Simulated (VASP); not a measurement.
# Cu: workfunction calculation (part 1 of 2)

- system: Cu (slab, 9 atoms in the cell)
- method: Kohn-Sham DFT of a periodic cell, LDA, VASP PAW LDA potentials, recommended, no spin polarisation (VASP 6.6.1)

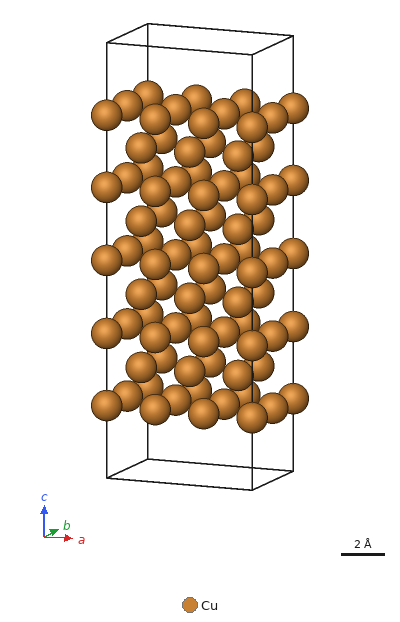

Figure 1. The structure (spheres-only view of the 3 × 2 repeat of the cell, with the vacuum cut short, seen slightly off an axis).

INCAR:
```
SYSTEM = Cu
PREC = Accurate
ENCUT = 520
EDIFF = 1E-6
ISMEAR = 1
SIGMA = 0.2
LREAL = .False.
LASPH = .True.
NELM = 80
ALGO = Normal
ISIF = 2
LWAVE = .False.
LCHARG = .True.
LVHAR = .True.
LVACPOTAV = .True.
KPAR = 8
```

KPOINTS:
```
Automatic mesh
0
Gamma
  18 18 1
  0 0 0
```

POSCAR:
```
Cu                                      
1.0
    2.4911371901      0.0000000000      0.0000000000
    0.0000000000      2.4911371901      0.0000000000
    0.0000000000      0.0000000000     29.0920000000
  Cu            
     9
Direct
     0.0000000000000000    0.0000000000000000    0.2592612482714767
     0.5000000000000000    0.5000000000000000    0.3180313058904955
     0.0000000000000000    0.0000000000000000    0.3788549334520219
     0.5000000000000000    0.5000000000000000    0.4394170521309518
     0.0000000000000000    0.0000000000000000    0.5000000000000000
     0.5000000000000000    0.5000000000000000    0.5605829478690482
     0.0000000000000000    0.0000000000000000    0.6211450665479782
     0.5000000000000000    0.5000000000000000    0.6819686941095046
     1.0000000000000000    1.0000000000000000    0.7407387517285233
```

Launched with:
```bash
cat potpaw_LDA.64/Cu/POTCAR > POTCAR
mpirun -np 8 vasp_std > vasp.out
```

OSZICAR:
```
N       E                     dE             d eps       ncg     rms          rms(c)
DAV:   1     0.961590279631E+03    0.96159E+03   -0.43781E+04  6498   0.261E+03
DAV:   2     0.970493641807E+02   -0.86454E+03   -0.84112E+03  6490   0.505E+02
DAV:   3    -0.429443419575E+02   -0.13999E+03   -0.13057E+03  6608   0.249E+02
DAV:   4    -0.493216717826E+02   -0.63773E+01   -0.62958E+01  7072   0.746E+01
DAV:   5    -0.494882179625E+02   -0.16655E+00   -0.16622E+00  8132   0.105E+01    0.235E+01
DAV:   6    -0.439790991661E+02    0.55091E+01   -0.93784E+01  7311   0.141E+02    0.110E+01
DAV:   7    -0.410158400703E+02    0.29633E+01   -0.18969E+01  7752   0.958E+01    0.418E+00
DAV:   8    -0.408648805791E+02    0.15096E+00   -0.58815E+00  8444   0.636E+01    0.137E+00
DAV:   9    -0.408786365617E+02   -0.13756E-01   -0.11882E+00  9198   0.238E+01    0.196E+00
DAV:  10    -0.408710937971E+02    0.75428E-02   -0.53637E-01  7319   0.175E+01    0.141E+00
DAV:  11    -0.408436512678E+02    0.27443E-01   -0.12910E-01  8138   0.445E+00    0.401E-01
DAV:  12    -0.408410124825E+02    0.26388E-02   -0.12407E-02 11364   0.267E+00    0.262E-01
DAV:  13    -0.408404415193E+02    0.57096E-03   -0.14000E-02  7543   0.228E+00    0.138E-01
DAV:  14    -0.408405252377E+02   -0.83718E-04   -0.34553E-03  7475   0.118E+00    0.133E-01
DAV:  15    -0.408401971776E+02    0.32806E-03   -0.42515E-03  7425   0.104E+00    0.741E-02
DAV:  16    -0.408402149850E+02   -0.17807E-04   -0.85443E-04  7251   0.628E-01    0.282E-02
DAV:  17    -0.408402980744E+02   -0.83089E-04   -0.13059E-04  7201   0.221E-01    0.344E-02
DAV:  18    -0.408403594172E+02   -0.61343E-04   -0.12663E-04  8281   0.263E-01    0.117E-02
DAV:  19    -0.408404323987E+02   -0.72982E-04   -0.82000E-05  7702   0.163E-01    0.184E-02
DAV:  20    -0.408404449603E+02   -0.12562E-04   -0.24310E-05  7104   0.772E-02    0.426E-03
DAV:  21    -0.408404699645E+02   -0.25004E-04   -0.11164E-05  7199   0.489E-02    0.655E-03
DAV:  22    -0.408404791590E+02   -0.91945E-05   -0.27598E-06  5081   0.292E-02    0.344E-03
DAV:  23    -0.408404912768E+02   -0.12118E-04   -0.22755E-06  4441   0.255E-02    0.193E-03
DAV:  24    -0.408404970903E+02   -0.58135E-05   -0.72591E-07  3920   0.187E-02    0.659E-04
DAV:  25    -0.408405025434E+02   -0.54531E-05   -0.51075E-07  4005   0.790E-03    0.130E-03
DAV:  26    -0.408405031340E+02   -0.59058E-06   -0.16858E-07  3986   0.658E-03
   1 F= -.40840503E+02 E0= -.40837679E+02  d E =-.847229E-02
```

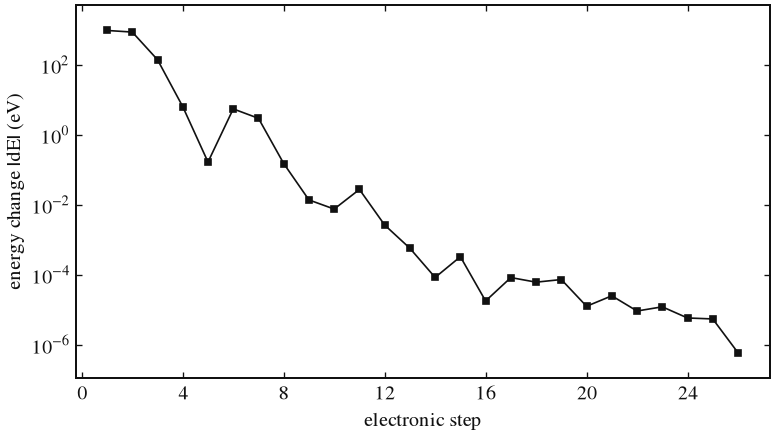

Figure 2. Convergence of the self-consistent field: energy change |dE| against the electronic step. It takes 26 electronic steps. The density is held fixed in the first few steps, and dE rises again when its update begins.

Parts of OUTCAR:
```
SYSTEM = Cu
   PREC = Accurate
   ENCUT = 520
   EDIFF = 1E-6
   ISMEAR = 1
   LREAL = .False.
   LASPH = .True.
   NELM = 80
   ISIF = 2

 ion  position               nearest neighbor table
   1  0.000  0.000  0.259-   2 2.45   2 2.45   2 2.45   2 2.45
   2  0.500  0.500  0.318-   1 2.45   1 2.45   1 2.45   1 2.45   3 2.50   3 2.50   3 2.50   3 2.50

   3  0.000  0.000  0.379-   4 2.49   4 2.49   4 2.49   4 2.49   2 2.50   2 2.50   2 2.50   2 2.50

   4  0.500  0.500  0.439-   3 2.49   3 2.49   3 2.49   3 2.49   5 2.49   5 2.49   5 2.49   5 2.49

   5  0.000  0.000  0.500-   4 2.49   6 2.49   4 2.49   6 2.49   4 2.49   6 2.49   4 2.49   6 2.49

   6  0.500  0.500  0.561-   7 2.49   7 2.49   7 2.49   7 2.49   5 2.49   5 2.49   5 2.49   5 2.49

   7  0.000  0.000  0.621-   6 2.49   6 2.49   6 2.49   6 2.49   8 2.50   8 2.50   8 2.50   8 2.50

   8  0.500  0.500  0.682-   9 2.45   9 2.45   9 2.45   9 2.45   7 2.50   7 2.50   7 2.50   7 2.50

   9  0.000  0.000  0.741-   8 2.45   8 2.45   8 2.45   8 2.45

  LATTYP: Found a simple tetragonal cell.
 ALAT       =     2.4911371901
 C/A-ratio  =    11.6782006690

  Lattice vectors:

 A1 = (   2.4911371901,   0.0000000000,   0.0000000000)
 A2 = (   0.0000000000,   2.4911371901,   0.0000000000)
 A3 = (   0.0000000000,   0.0000000000,  29.0920000000)

Analysis of symmetry for initial positions (statically):
=====================================================================
 Subroutine PRICEL returns:
 Original cell was already a primitive cell.

 Routine SETGRP: Setting up the symmetry group for a
 simple tetragonal supercell.

 Subroutine GETGRP returns: Found 16 space group operations
 (whereof 16 operations were pure point group operations)
 out of a pool of 16 trial point group operations.

The static configuration has the point symmetry D_4h.

Analysis of symmetry for dynamics (positions and initial velocities):
=====================================================================
 Subroutine PRICEL returns:
 Original cell was already a primitive cell.

 Routine SETGRP: Setting up the symmetry group for a
 simple tetragonal supercell.

 Subroutine GETGRP returns: Found 16 space group operations
 (whereof 16 operations were pure point group operations)
 out of a pool of 16 trial point group operations.

The dynamic configuration has the point symmetry D_4h.

 Subroutine INISYM returns: Found 16 space group operations
 (whereof 16 operations are pure point group operations),
 and found     1 'primitive' translations

----------------------------------------------------------------------------------------

                                     Primitive cell

  volume of cell :     180.5381

  direct lattice vectors                    reciprocal lattice vectors
     2.491137190  0.000000000  0.000000000     0.401423095  0.000000000  0.000000000
     0.000000000  2.491137190  0.000000000     0.000000000  0.401423095  0.000000000
     0.000000000  0.000000000 29.092000000     0.000000000  0.000000000  0.034373711

  length of vectors
     2.491137190  2.491137190 29.092000000     0.401423095  0.401423095  0.034373711

  position of ions in fractional coordinates (direct lattice)
     0.000000000  0.000000000  0.259261248
     0.500000000  0.500000000  0.318031306
     0.000000000  0.000000000  0.378854933
     0.500000000  0.500000000  0.439417052
     0.000000000  0.000000000  0.500000000
     0.500000000  0.500000000  0.560582948
     0.000000000  0.000000000  0.621145067
     0.500000000  0.500000000  0.681968694
     0.000000000  0.000000000  0.740738752

  ion indices of the primitive-cell ions
   primitive index   ion index
                 1           1
                 2           2
                 3           3
                 4           4
                 5           5
                 6           6
                 7           7
                 8           8
                 9           9

----------------------------------------------------------------------------------------

 KPOINTS: Automatic mesh

Automatic generation of k-mesh.
 Grid dimensions read from file:
 generate k-points for:   18   18    1

 Generating k-lattice:

  Cartesian coordinates                     Fractional coordinates (reciprocal lattice)
     0.022301283  0.000000000  0.000000000     0.055555556  0.000000000  0.000000000
     0.000000000  0.022301283  0.000000000     0.000000000  0.055555556  0.000000000
     0.000000000  0.000000000  0.034373711     0.000000000  0.000000000  1.000000000

  Length of vectors
     0.022301283  0.022301283  0.034373711

  Shift w.r.t. Gamma in fractional coordinates (k-lattice)
     0.000000000  0.000000000  0.000000000

 Subroutine IBZKPT returns following result:
 ===========================================

 Found     55 irreducible k-points:

 Following reciprocal coordinates:
            Coordinates               Weight
  0.000000  0.000000  0.000000      1.000000
  0.055556  0.000000  0.000000      4.000000
  0.111111  0.000000  0.000000      4.000000
  0.166667  0.000000  0.000000      4.000000
  0.222222  0.000000  0.000000      4.000000
  0.277778  0.000000  0.000000      4.000000
  0.333333  0.000000  0.000000      4.000000
  0.388889  0.000000  0.000000      4.000000
  0.444444  0.000000  0.000000      4.000000
  0.500000  0.000000  0.000000      2.000000
  0.055556  0.055556  0.000000      4.000000
  0.111111  0.055556  0.000000      8.000000
  0.166667  0.055556  0.000000      8.000000
  0.222222  0.055556  0.000000      8.000000
  0.277778  0.055556  0.000000      8.000000
  0.333333  0.055556  0.000000      8.000000
  0.388889  0.055556  0.000000      8.000000
  0.444444  0.055556  0.000000      8.000000
  0.500000  0.055556  0.000000      4.000000
  0.111111  0.111111  0.000000      4.000000
  0.166667  0.111111  0.000000      8.000000
  0.222222  0.111111  0.000000      8.000000
  0.277778  0.111111  0.000000      8.000000
  0.333333  0.111111  0.000000      8.000000
 [... further k-points ...]
   k-points           NKPTS =     55   k-points in BZ     NKDIM =     55   number of bands    NBANDS=     59
   number of dos      NEDOS =    301   number of ions     NIONS =      9
   total plane-waves  NPLWV =  86400
   dimension x,y,z NGX =    20 NGY =   20 NGZ =  216
   dimension x,y,z NGXF=    40 NGYF=   40 NGZF=  432
   ions per type =               9
   NGX,Y,Z   is equivalent  to a cutoff of  13.35, 13.35, 12.34 a.u.
   NGXF,Y,Z  is equivalent  to a cutoff of  26.69, 26.69, 24.69 a.u.
 SYSTEM =  Cu
   PREC   = accura    normal or accurate (medium, high low for compatibility)
   ISTART =      0    job   : 0-new  1-cont  2-samecut
   ICHARG =      2    charge: 1-file 2-atom 10-const
   ISPIN  =      1    spin polarized calculation?
   LNONCOLLINEAR =      F non collinear calculations
   LSORBIT =      F    spin-orbit coupling
   LASPH  =      T    aspherical Exc in radial PAW
   ENCUT  =  520.0 eV  38.22 Ry    6.18 a.u.   4.63  4.63 54.09*2*pi/ulx,y,z
   NELM   =     80;   NELMIN=  2; NELMDL= -5     # of ELM steps
   EDIFF  = 0.1E-05   stopping-criterion for ELM
   LREAL  =      F    real-space projection
   EDIFFG = 0.1E-04   stopping-criterion for IOM
   NSW    =      0    number of steps for IOM
   IBRION =     -1    ionic relax: 0-MD 1-quasi-New 2-CG
   NFREE  =      0    steps in history (QN), initial steepest desc. (CG)
   ISIF   =      2    stress and relaxation
   ISYM   =      2    0-nonsym 1-usesym 2-fastsym
   POTIM  = 0.5000    time-step for ionic-motion
   TEBEG  =    0.0;   TEEND  =   0.0 temperature during run
   PSTRESS=    0.0 pullay stress
   NELECT =      99.0000    total number of electrons
   NUPDOWN=      -1.0000    fix difference up-down
   EMIN   =  10.00;   EMAX   =-10.00  energy-range for DOS
   EFERMI =   0.00;   METHOD = LEGACY
   ISMEAR =     1;   SIGMA  =   0.20  broadening in eV -4-tet -1-fermi 0-gaus
   EFERMI_NEDOS =   21; number of points for ismear=-14 and -15
   IALGO  =     38    algorithm
   IMIX   =      4    mixing-type and parameters
     AMIX     =   0.40;   BMIX     =  1.00
     AMIX_MAG =   1.60;   BMIX_MAG =  1.00
  volume/ion in A,a.u.               =      20.06       135.37
  Fermi-wavevector in a.u.,A,eV,Ry     =   1.339976  2.532187 24.429737  1.795535
  Thomas-Fermi vector in A             =   2.468325
   LORBIT       =      0    0 simple, 1 ext, 2 COOP (PROOUT), +10 PAW based schemes
   GGA     = CA    functional components
   LHFCALC =     F    Hartree Fock is set to
   AEXX    =    0.0000 exact exchange contribution
   IVDW    =     0    specifies the selected vdW correction
   LEPSILON=     F    determine dielectric tensor
   LRPA    =     F    only Hartree local field effects (RPA)
 non-spin polarized calculation
 Methfessel and Paxton  Order N= 1 SIGMA  =   0.20
  energy-cutoff  :      520.00
  volume of cell :      180.54
 maximum number of plane-waves:      4949
 NGX is ok and might be reduce to    20
   NGX =  9   NGY =  9   NGZ =109

 number of electron      99.0000103 magnetization

 Free energy of the ion-electron system (eV)
  ---------------------------------------------------
  ext. energy  EPLUGINS =         0.00000000
  ---------------------------------------------------
  free energy    TOTEN  =       -40.84050313 eV

  energy without entropy =      -40.83203084  energy(sigma->0) =      -40.83767904

 E-fermi :   2.3576     XC(G=0):  -8.0804     alpha+bet : -7.8770

 val. band max:        2.3499415950   @ k =   0.5000   0.1667   0.0000
 cond. band min:       2.3592378047   @ k =   0.2222   0.0556   0.0000
 fundamental gap:      0.0092962097
 Fermi energy:         2.3576444347
```

The VASP run behind this took 87 s of wall time on 8 MPI ranks of Intel Xeon 6975P-C (Granite Rapids). The host was shared, so the time is rough.
